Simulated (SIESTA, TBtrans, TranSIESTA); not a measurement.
# Ag(111) with the stacking steps -: electron transport, first of a series, part 4 of 4

Aim: the trend of the conductance over a series that starts from Ag(111) with the stacking steps -. The current runs along the third cell vector; the first and last atoms are layers of the leads.

SIESTA 5.4.2, TranSIESTA 5.4.2 and TBtrans 5.4.2; PBE, numerical atomic orbitals (DZP), PseudoDojo norm-conserving files converted to PSML; Green functions with half-infinite leads (the session's first sound run).

So far, conductance (G₀): step 4 (T(E) at 0 V, 14 atoms, case reversed stacking steps 1) 0.793; step 8 (15 atoms, case reversed stacking steps 3) 0.807; step 10 (17 atoms, case reversed stacking steps 4) 0.803; step 12 (19 atoms, case reversed stacking steps 5) 0.798; step 14 (20 atoms, case reversed stacking steps 7) 0.799.

### 16. Transmission at zero bias, 22 atoms, case reversed stacking steps 8

This step: PBE, numerical atomic orbitals (DZP), PseudoDojo norm-conserving files converted to PSML; open system by non-equilibrium Green functions (TBtrans 5.4.2).

TBT.fdf

```
TS.Voltage 0 eV
%block TBT.k
  18 0 0 0.0
  0 18 0 0.0
  0 0 1 0.0
%endblock TBT.k
%block TBT.Contour.line
  from -1.02 eV to 1.02 eV
  delta 0.04 eV
  method mid-rule
%endblock TBT.Contour.line
TBT.T.Bulk true
TBT.DOS.Gf true
TBT.T.Eig 0
TBT.Elecs.Eta 0.0001 eV
%include DEV.fdf
```

Command:

```sh
$ OMP_NUM_THREADS=1 mpirun -n 4 tbtrans TBT.fdf > s6.tbt0.out
```

The log of the run:

```text
[set-up: chosen lines alone; mixer, timer, moment and ruler lines and repeats of a warning are left out throughout]
                           *  WELCOME TO TBtrans  *
reinit: Reading from file TBT.fdf
reinit: System Label: DEV
tbt: Number of transport k-points = 164
tbt: Electronic temperature (reference)             =  300.0000 K
tbt: No applied bias
tbt:           >> Electrodes <<
tbt: >> Left
tbt:   Chemical shift                               =    0.000000 eV
tbt:   Electronic temperature                       =  300.000000 K
[...]
tbt:   Electronic temperature                       =  300.000000 K
tbt:   Electrode self-energy imaginary Eta          =  0.1000E-03 eV
ts:              >> TBtrans contour <<
 Left principal cell is perfect!
 Right principal cell is perfect!
Region (16): [A]-device
  [ 4 -- 19 ]
  [ 1 -- 3 ]
  [ 4 -- 6 ]
  [ 20 -- 22 ]
  [ 17 -- 19 ]
Region (7): [TRI] device region
tbt: [memory] sum of electrode and sparse: 6.806 MB
tbt: Estimated file size of DEV.TBT.nc: 13.443 MB
[...]
Currents (ensure entire Fermi function window):
Left -> Right, V [V] / I [A]:  0.00000     V /  0.00000     A
Left -> Right, V [V] / P [W]:  0.00000     V /  0.00000     W
```

Wall time 61 s (4 MPI ranks of Arm Neoverse V1, shared host); peak memory 0.22 GiB.

One spin. The transmission by energy, zero at the Fermi level:

| energy (eV) | transmission |
| --- | --- |
| -1.000 | 0.647 |
| -0.920 | 0.667 |
| -0.800 | 0.661 |
| -0.720 | 0.667 |
| -0.600 | 0.667 |
| -0.520 | 0.702 |
| -0.400 | 0.758 |
| -0.320 | 0.774 |
| -0.240 | 0.813 |
| -0.200 | 0.800 |
| -0.120 | 0.802 |
| 0.000 | 0.800 |
| 0.120 | 0.798 |
| 0.200 | 0.798 |
| 0.320 | 0.801 |
| 0.400 | 0.796 |
| 0.480 | 0.802 |
| 0.600 | 0.796 |
| 0.720 | 0.875 |
| 0.800 | 0.876 |
| 0.880 | 0.878 |
| 1.000 | 0.878 |

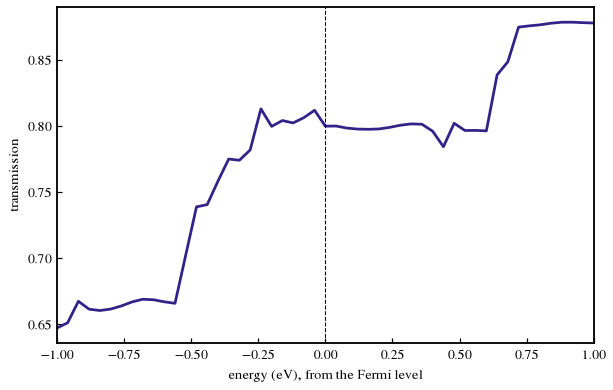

Transmission against energy.

The conductance is 0.803 G0, 1.3 % over that of the case reversed stacking steps 1. Per area that is a resistance of 0.00120 Ω µm².

### 17. Side by side

The runs compared:

| case | conductance (G₀) |
| --- | --- |
| reversed stacking steps 1 | 0.7929 |
| reversed stacking steps 2 | 0.8044 |
| reversed stacking steps 3 | 0.8073 |
| reversed stacking steps 4 | 0.8034 |
| reversed stacking steps 5 | 0.7979 |
| reversed stacking steps 7 | 0.7995 |
| reversed stacking steps 8 | 0.8028 |

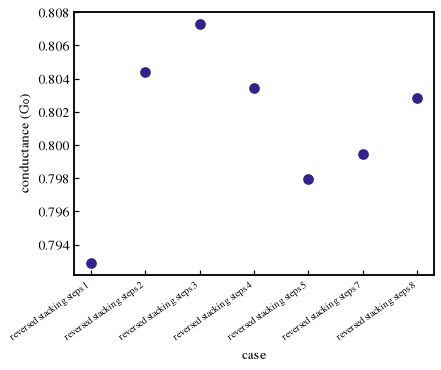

The series as plots.

The runs together. Table of transmission by energy, zero at the Fermi level:

| energy (eV) | reversed stacking steps 1 | reversed stacking steps 2 | reversed stacking steps 3 | reversed stacking steps 5 | reversed stacking steps 7 | reversed stacking steps 8 |
| --- | --- | --- | --- | --- | --- | --- |
| -1.000 | 0.650 | 0.651 | 0.649 | 0.648 | 0.650 | 0.647 |
| -0.800 | 0.660 | 0.663 | 0.667 | 0.667 | 0.661 | 0.661 |
| -0.600 | 0.667 | 0.669 | 0.667 | 0.665 | 0.669 | 0.667 |
| -0.400 | 0.755 | 0.752 | 0.752 | 0.752 | 0.752 | 0.758 |
| -0.200 | 0.786 | 0.793 | 0.795 | 0.808 | 0.808 | 0.800 |
| 0.000 | 0.787 | 0.799 | 0.802 | 0.792 | 0.794 | 0.800 |
| 0.200 | 0.798 | 0.804 | 0.799 | 0.799 | 0.799 | 0.798 |
| 0.400 | 0.801 | 0.800 | 0.796 | 0.798 | 0.796 | 0.796 |
| 0.600 | 0.797 | 0.797 | 0.798 | 0.795 | 0.794 | 0.796 |
| 0.800 | 0.878 | 0.877 | 0.877 | 0.876 | 0.877 | 0.876 |
| 1.000 | 0.879 | 0.878 | 0.879 | 0.879 | 0.879 | 0.878 |

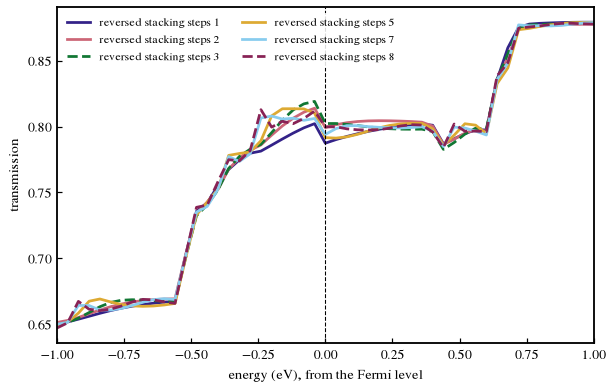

Transmission against energy.

### 18. The series

This step: conductance over a series of junctions (SIESTA post-processed).

The members are gathered to read the trend.

Table of conductance by reversed stacking steps:

| reversed stacking steps | conductance (G0 = 2e²/h, a cell) |
| --- | --- |
| 1.00 | 0.793 |
| 2.00 | 0.804 |
| 3.00 | 0.807 |
| 4.00 | 0.803 |
| 5.00 | 0.798 |
| 7.00 | 0.799 |
| 8.00 | 0.803 |

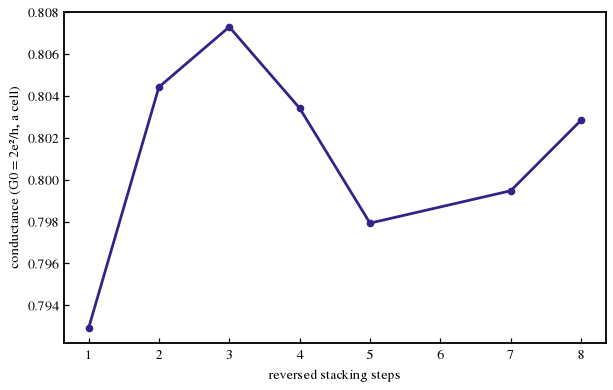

Conductance against reversed stacking steps.

### 19. What came out

* conductance, reversed stacking steps 1: 0.793 G₀
* conductance, reversed stacking steps 8: 0.803 G₀

What this shows: The conductance goes from 0.793 to 0.803 G0 as the reversed stacking steps goes from 1 to 8, hardly changing. In the case reversed stacking steps 1 the junction passes 98 % of what the lead's channels allow, close to ballistic. The geometry stands as built, unrelaxed. The transverse mesh and the energy step were not refined, so the conductance is not shown to be converged. TranSIESTA warns that the electrodes have fewer than the 20 k-points along the current that it recommends. Of the session's 25 records, 9 are not shown: repeated electrode runs and relaxations, cycles of the same form as earlier ones, some side tests of settings, or summaries that rest on unsound runs.

[Logs are printed without paths, hosts, clocks, repeated set-up lines and the standing remarks that a program may print on its own settings, such as how far it seeks lower states.]

[Hosts, paths, dates, database ids (printed as entryN), source tags and the programs' standing remarks are cut or masked in the printed files.]

[The hand estimate by Mott's formula is printed only where it lies within 25 % of the full integral.]
